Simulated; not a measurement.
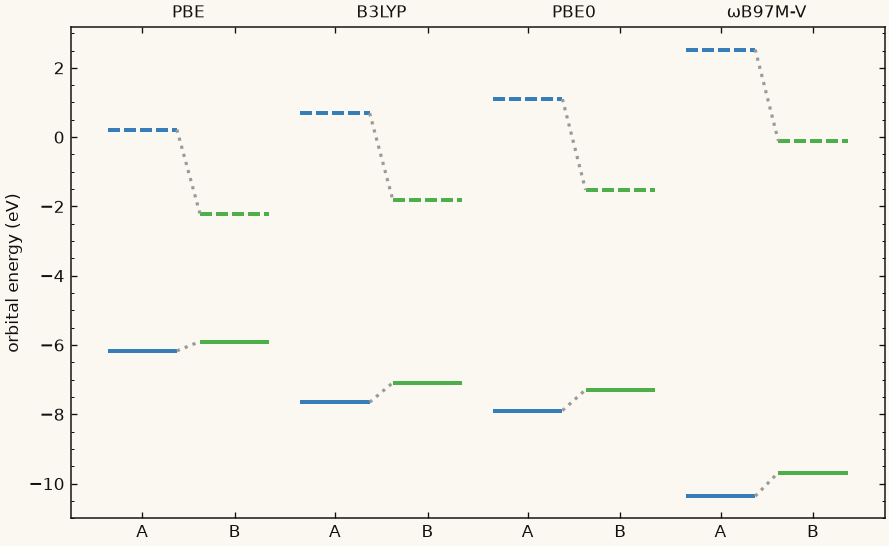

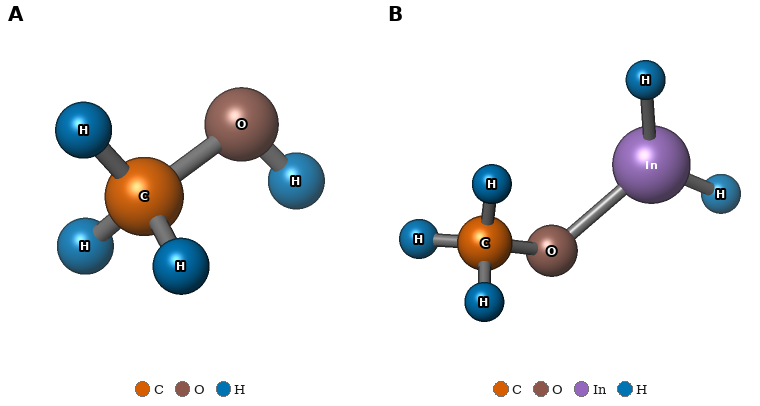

One change: A, CH₄O (SMILES CO), becomes B, CH₅InO (SMILES C[O][InH2]). H on O is replaced by InH₂. HOMO (solid) and LUMO (dashed) computed in def2-TZVPP at PBE0-D4/def2-TZVP geometries, both minima by their frequencies, gas phase. Empty levels above zero depend strongly on the basis.

### What does the change do to HOMO and LUMO?

PBE: the HOMO rises by 0.27 eV, the LUMO falls by 2.44 eV, and the separation goes from 6.39 to 3.68 eV. B3LYP: the HOMO rises by 0.56 eV, the LUMO falls by 2.50 eV, and the separation goes from 8.34 to 5.28 eV. PBE0: the HOMO rises by 0.60 eV, the LUMO falls by 2.62 eV, and the separation goes from 8.99 to 5.77 eV. ωB97M-V: the HOMO rises by 0.68 eV, the LUMO falls by 2.64 eV, and the separation goes from 12.89 to 9.57 eV.

### Do the functionals agree on the effect?

They agree on the direction for both levels; the HOMO shift lies between 0.27 and 0.68 eV and the LUMO shift between −2.64 and −2.44 eV, while the separations themselves differ by up to 6.5 eV between functionals.

Caveats: core potentials past krypton; spin-orbit coupling is left out, and with In it can shift these values.
